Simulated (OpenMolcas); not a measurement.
Geometry relaxation, with input and output: S₂F₂ (part 1 of 4)

S₂F₂ (Difluorodisulfane), SMILES FSSF, computed with CASSCF/ANO-R1, sfX2C (OpenMolcas 26.06).

The geometry comes from this level: PBE0-D4/def2-TZVP.

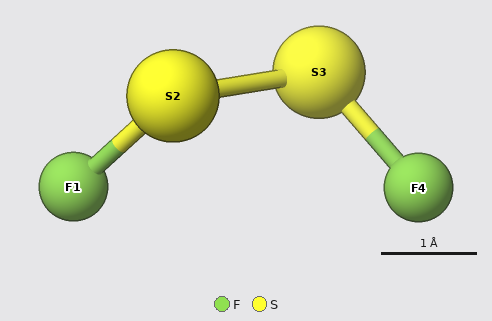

Figure 1. The input geometry (ball-and-stick view, seen at a tilt; atoms are numbered from 1 in the order of the input). Bond lengths as drawn: F–S 1.63 Å and S–S 1.89 Å.

Summary

| quantity | value |
| --- | --- |
| outcome | converged |
| total energy | −996.324676 hartree |
| CASSCF energy | −996.324676 hartree |
| basis functions | 64 |
| hardware | 1 thread of Arm Neoverse V2, 24 GiB of memory available, shared host |
| wall time | 50 s |
| peak memory | 0.09 GiB |

The input
```
&GATEWAY
COORD = input.xyz
BASIS = ANO-R1
GROUP = NoSym
RICD
>>> COPY $CurrDir/step2.RasOrb $Project.RasOrb
>>> EXPORT MOLCAS_MAXITER=40
>>> Do While
&SEWARD
&RASSCF
FILEORB = $Project.RasOrb
SPIN = 1
NACTEL = 2 0 0
INACTIVE = 24
RAS2 = 2
ORBLISTING = Nothing
ORBAPPEAR = Compact
&SLAPAF
>>> EndDo
```

File input.xyz
```
4

F     -1.783750    -0.199930    -0.621590
S     -0.467670     0.764150    -0.632370
S      1.044990    -0.276390    -0.184720
F      1.206410    -0.287820     1.438680
```

Launch command:
```bash
export MOLCAS_MEM=1860
pymolcas step9.input > step9.log
```

Log
```
--- Start Module: gateway ---

                                              &GATEWAY

                       available to each process: 1.9 GB of memory, 1 thread

++    Symmetry information:
      ---------------------

                    Character Table for C1

                             E
                    a        1  x, y, xy, Rz, z, xz, Ry, yz, Rx, I
--

++    Basis set information:
      ----------------------

      Basis set label: F.ANO-R...3S2P1D.

      Electronic valence basis set:
      ------------------
      Associated Effective Charge   9.000000 au
      Associated Actual Charge      9.000000 au
      Nuclear Model: Finite nucleus - Gaussian distribution
        Gaussian exponent, Xi/bohr**(-2):  5.35469E+08

      Shell  nPrim  nBasis  Cartesian Spherical Contaminant
         s      13       3        X
         p       8       2        X
         d       4       1                 X

      Basis set label: S.ANO-R...4S3P1D.

      Electronic valence basis set:
      ------------------
      Associated Effective Charge  16.000000 au
      Associated Actual Charge     16.000000 au
      Nuclear Model: Finite nucleus - Gaussian distribution
        Gaussian exponent, Xi/bohr**(-2):  4.04080E+08

      Shell  nPrim  nBasis  Cartesian Spherical Contaminant
         s      17       4        X
         p      11       3        X
         d       7       1                 X

      Basis set label: F.ANO-R...3S2P1D.

      Electronic valence basis set:
      ------------------
      Associated Effective Charge   9.000000 au
      Associated Actual Charge      9.000000 au
      Nuclear Model: Finite nucleus - Gaussian distribution
        Gaussian exponent, Xi/bohr**(-2):  5.35469E+08

      Shell  nPrim  nBasis  Cartesian Spherical Contaminant
         s      13       3        X
         p       8       2        X
         d       4       1                 X
--

++    Molecular structure info:
      -------------------------

                    ************************************************
                    **** Cartesian Coordinates / bohr, angstrom ****
                    ************************************************

     Center  Label                x              y              z                     x              y              z
        1      F1              -3.370799      -0.377813      -1.174635             -1.783750      -0.199930      -0.621590
        2      S2              -0.883768       1.444034      -1.195006             -0.467670       0.764150      -0.632370
        3      S3               1.974745      -0.522301      -0.349070              1.044990      -0.276390      -0.184720
        4      F4               2.279784      -0.543901       2.718711              1.206410      -0.287820       1.438680

                    ***************************************
                    *    InterNuclear Distances / bohr    *
                    ***************************************

               1 F1            2 S2            3 S3            4 F4
    1 F1       0.000000
    2 S2       3.082996        0.000000
    3 S3       5.410848        3.571160        0.000000
    4 F4       6.864024        5.410835        3.082985        0.000000

                    *******************************************
                    *    InterNuclear Distances / angstrom    *
                    *******************************************

               1 F1            2 S2            3 S3            4 F4
    1 F1       0.000000
    2 S2       1.631451        0.000000
    3 S3       2.863297        1.889776        0.000000
    4 F4       3.632285        2.863291        1.631446        0.000000
--

            Nuclear Potential Energy            230.12831906 au

--- Stop Module: gateway /rc=_RC_ALL_IS_WELL_ ---

>>> COPY step2.RasOrb step9.RasOrb

>>> EXPORT MOLCAS_MAXITER = 40

--- Start Module: seward ---

                                              &SEWARD

                       available to each process: 1.9 GB of memory, 1 thread

               SEWARD will generate:
                  Multipole Moment integrals up to order  2
                  Kinetic Energy integrals
                  Nuclear Attraction integrals (finite nuclei - Gaussian type)
                  One-Electron Hamiltonian integrals
                  Velocity integrals
                  Relativistic X2C integrals
                  Orbital angular momentum around (  0.1388   0.1173  -0.1965 )
                  Velocity quadrupole around (  0.1388   0.1173  -0.1965 )
                  Atomic mean-field integrals
                  RI decomposed two-electron repulsion integrals stored Cholesky style
                   - acCD auxiliary basis
                   - CD Threshold:   1.00E-04

                   Integrals are discarded if absolute value <: 1.00E-14
                   Integral cutoff threshold is set to       <: 1.00E-16

            Nuclear Potential Energy            230.12831906 au

      Basis set specifications :
      Symmetry species         a
      Basis functions           64

--- Stop Module: seward /rc=_RC_ALL_IS_WELL_ ---
--- Module seward spent 1 second ---

--- Start Module: rasscf ---

                                              &RASSCF

                       available to each process: 1.9 GB of memory, 1 thread

      Header of the ONEINT file:
      --------------------------

      OrdInt status: non-squared

      Cartesian coordinates in angstrom:
      -----------------------------------------------------
      No.  Label        X            Y            Z
      -----------------------------------------------------
       1   F1        -1.78375000  -0.19993000  -0.62159000
       2   S2        -0.46767000   0.76415000  -0.63237000
       3   S3         1.04499000  -0.27639000  -0.18472000
       4   F4         1.20641000  -0.28782000   1.43868000
      -----------------------------------------------------
      Nuclear repulsion energy =  230.12831906

++    Wave function specifications:
      -----------------------------

      Number of closed shell electrons          48
      Number of electrons in active shells       2
      Max number of holes in RAS1 space          0
      Max nr of electrons in RAS3 space          0
      Number of inactive orbitals               24
      Number of active orbitals                  2
      Number of secondary orbitals              38
      Spin quantum number                      0.0
      State symmetry                             1
--

++    Orbital specifications:
      -----------------------

      Symmetry species                           1
                                                 a
      Frozen orbitals                            0
      Inactive orbitals                         24
      Active orbitals                            2
      RAS1 orbitals                              0
      RAS2 orbitals                              2
      RAS3 orbitals                              0
      Secondary orbitals                        38
      Deleted orbitals                           0
      Number of basis functions                 64
--

++    CI expansion specifications:
      ----------------------------

      Number of CSFs                             3
      Number of spin combinations                3
      Number of determinants                     4
      Number of root(s) required                 1
      Root chosen for geometry opt.              1
      CI root used                               1

      highest root included in the CI            1
      max. size of the explicit Hamiltonian      3
--

++    Optimization specifications:
      ----------------------------

      RASSCF algorithm: LK RI/DF
      Maximum number of macro iterations       200
      Maximum number of SX iterations          100
      Threshold for RASSCF energy            1.000E-08
      Threshold for max MO rotation          1.000E-01
      Threshold for max BLB element          1.000E-04
      Level shift parameter                  5.000E-01
      Make Quasi-Newton update
--

      The MO-coefficients are taken from the file:
      step9.RasOrb
      Title: RASSCF average (pseudo-natural) orbitals

      Total molecular charge    0.00

      ************************************************************************************************************************
      *                                            Wave function control section                                             *
      ************************************************************************************************************************

                                         RASSCF iterations: Energy and convergence statistics
                                         ----------------------------------------------------

          iter iter root      energy       change     param      element    value   shift minimum  type update hh:mm:ss
 Nr of preliminary CI iterations:   1
        1   1   29    1  -996.30807569    0.00E+00   1.05E-01*  21  40 1  2.90E-02*  0.00   0.00    SX    NO    0:00:00
        2   1   42    1  -996.31409662   -6.02E-03*  9.74E-02   17  54 1 -9.26E-03*  0.00   0.00    SX    NO    0:00:00
        3   1   54    1  -996.31728524   -3.19E-03*  8.23E-02   21  51 1  8.57E-03*  0.00   0.00    SX    NO    0:00:00
        4   1   21    1  -996.31955798   -2.27E-03* -6.37E-02   17  54 1 -3.65E-03*  0.00   0.00    SX    NO    0:00:00
        5   1   23    1  -996.32083743   -1.28E-03*  9.97E-02   21  51 1  3.42E-03*  0.00   2.09    QN   YES    0:00:00
        6   1   24    1  -996.32184931   -1.01E-03*  3.65E-02   25  36 1  1.55E-03*  0.00   1.22    QN   YES    0:00:00
        7   1   24    1  -996.32201297   -1.64E-04*  3.89E-02   25  36 1  1.22E-03*  0.00   1.86    QN   YES    0:00:00
        8   1   24    1  -996.32218922   -1.76E-04*  4.49E-02   25  27 1  8.43E-04*  0.00   1.87    QN   YES    0:00:00
        9   1   25    1  -996.32236637   -1.77E-04*  3.51E-02   15  30 1  8.56E-04*  0.00   1.42    QN   YES    0:00:00
       10   1   25    1  -996.32248771   -1.21E-04* -3.22E-02   25  36 1 -1.34E-03*  0.00   1.55    QN   YES    0:00:00
       11   1   24    1  -996.32258917   -1.01E-04*  1.86E-02   25  36 1 -1.10E-03*  0.00   1.63    QN   YES    0:00:00
       12   1   24    1  -996.32264064   -5.15E-05*  1.38E-02   25  27 1 -4.80E-04*  0.00   1.55    QN   YES    0:00:00
       13   1   23    1  -996.32266395   -2.33E-05*  1.54E-02   25  36 1  3.22E-04*  0.00   1.71    QN   YES    0:00:00
       14   1   23    1  -996.32267928   -1.53E-05* -1.39E-02   25  36 1  5.68E-04*  0.00   1.69    QN   YES    0:00:00
       15   1   21    1  -996.32268858   -9.30E-06* -7.06E-03   25  36 1  3.97E-04*  0.00   1.52    QN   YES    0:00:00
       16   1   20    1  -996.32269284   -4.26E-06* -4.62E-03   25  33 1 -1.39E-04*  0.00   1.44    QN   YES    0:00:00
       17   1   20    1  -996.32269510   -2.25E-06* -5.40E-03   25  36 1 -1.28E-04*  0.00   1.62    QN   YES    0:00:00
       18   1   20    1  -996.32269726   -2.17E-06* -7.39E-03   25  36 1 -2.54E-04*  0.00   1.93    QN   YES    0:00:00
       19   1   21    1  -996.32269979   -2.52E-06* -6.75E-03   25  36 1 -2.69E-04*  0.00   1.78    QN   YES    0:00:00
       20   1   20    1  -996.32270157   -1.78E-06* -3.37E-03   25  33 1  1.78E-04*  0.00   1.57    QN   YES    0:00:00
       21   1   17    1  -996.32270225   -6.80E-07* -8.98E-04   25  33 1  7.67E-05   0.00   1.36    QN   YES    0:00:00
       22   1   16    1  -996.32270240   -1.50E-07* -4.99E-04   25  38 1 -2.22E-05   0.00   1.28    QN   YES    0:00:00
       23   1   16    1  -996.32270244   -3.49E-08*  2.72E-04   25  28 1  1.47E-05   0.00   1.23    QN   YES    0:00:00
       24   1   12    1  -996.32270244   -8.74E-09   1.05E-04   25  28 1  7.88E-06   0.00   1.13    QN   YES    0:00:00
      Convergence after 24 iterations
       25   1   12    1  -996.32270245   -1.72E-09   1.05E-04   23  30 1 -3.72E-06   0.00   1.13    QN   YES    0:00:00

      ************************************************************************************************************************
                                                      Wave function printout:
                       occupation of active orbitals, and spin coupling of open shells (u,d: Spin up or down)
      ************************************************************************************************************************

      Note: transformation to natural orbitals
      has been made, which may change the order of the CSFs.

      printout of CI-coefficients larger than  0.05 for root  1
      energy=    -996.322702
      conf/sym  11     Coeff  Weight
             1  20   0.99484 0.98970
             3  02  -0.10149 0.01030

      Natural orbitals and occupation numbers for root  1
      sym 1:   1.979398   0.020602

      ************************************************************************************************************************
      *                                                    Final results                                                     *
      ************************************************************************************************************************

++    Final optimization conditions:
      ------------------------------

      Average CI energy                            -996.32270245
      RASSCF energy for state  1                   -996.32270245
      Super-CI energy                                -0.00000000
      RASSCF energy change                           -0.00000000
      Max change in MO coefficients               1.236E-04
      Max non-diagonal density matrix element     1.051E-04
      Maximum BLB matrix element                 -3.715E-06
      (orbital pair  23,  30 in symmetry   1)
      Norm of electronic gradient            1.608E-05
--

      Final state energy(ies):
      ------------------------

::    RASSCF root number  1 Total energy:   -996.32270245
      Von Neumann Entropy (Root   1) =  0.08278

      Mulliken population analysis for root number:  1
      -----------------------------------------------

++    Molecular charges:
      ------------------

      Mulliken charges per centre
      ---------------------------

                F1      S2      S3      F4
      Total    9.3211 15.6832 15.6748  9.3209

      N-E     -0.3211  0.3168  0.3252 -0.3209

      Total electronic charge=   50.000000

      Total            charge=   -0.000000
--

      Expectation values of various properties for root number:  1
      -----------------------------------------------------------

++    Molecular properties:
      ---------------------

      Charge (e):
                      =   -0.0000
      Dipole Moment (debye):
      Origin of the operator (angstrom)=    0.0735    0.0621   -0.1040
                   X=  9.7662E-01               Y=  7.8193E-01               Z= -1.3693E+00           Total=  1.8547E+00
      Quadrupole Moment (debye*angstrom):
      Origin of the operator (angstrom)=    0.0735    0.0621   -0.1040
                  XX= -3.6610E+01              XY= -1.7063E+00              XZ= -1.7498E+00              YY= -3.3931E+01
                  YZ= -3.0997E-01              ZZ= -3.6960E+01
      In traceless form (debye*angstrom)
                  XX= -1.1647E+00              XY= -2.5595E+00              XZ= -2.6246E+00              YY=  2.8543E+00
                  YZ= -4.6496E-01              ZZ= -1.6896E+00
--

      LoProp population analysis for root number:  1
      -----------------------------------------------

++    LoProp analysis:
      ----------------

++    Static properties:
      ------------------

      LoProp Charges per center

                   F1       S2       S3       F4
      Nuclear      9.0000  16.0000  16.0000   9.0000
      Electronic  -9.4107 -15.5948 -15.5845  -9.4100

      Total       -0.4107   0.4052   0.4155  -0.4100
--

      Natural Bond Order analysis for root number:  1

++    Natural Bond Order analysis
      ---------------------------
      Based on LoProp computed density
      -------------------------------------------------------------------------------------
      Atom A       Atom B       Bond Order
      -------------------------------------------------------------------------------------
      NBO located      1.000 non-bonded electrons on atom F1
      NBO located      0.992 non-bonded electrons on atom F1
      NBO located      0.998 non-bonded electrons on atom S2
      NBO located      0.999 non-bonded electrons on atom S2
      NBO located      1.000 non-bonded electrons on atom S2
      NBO located      1.000 non-bonded electrons on atom S2
      NBO located      1.000 non-bonded electrons on atom S2
      NBO located      0.998 non-bonded electrons on atom S3
      NBO located      1.000 non-bonded electrons on atom S3
      NBO located      1.000 non-bonded electrons on atom S3
      NBO located      0.999 non-bonded electrons on atom S3
      NBO located      0.999 non-bonded electrons on atom S3
      NBO located      0.990 non-bonded electrons on atom F4
      NBO located      1.000 non-bonded electrons on atom F4
      NBO located      1.007 non-bonded electrons on atom F4
      The remaining   10.868 electrons are to be considered as diffuse
--

--

      Average orbitals are written to the RASORB file
      Natural orbitals for root   1 are written to the RASORB.1 file
      Spin density orbitals for root   1 are written to the SPDORB.1 file

--- Stop Module: rasscf /rc=_RC_ALL_IS_WELL_ ---
--- Module rasscf spent 2 seconds ---

--- Start Module: slapaf ---

                                              &SLAPAF

                       available to each process: 1.9 GB of memory, 1 thread
```
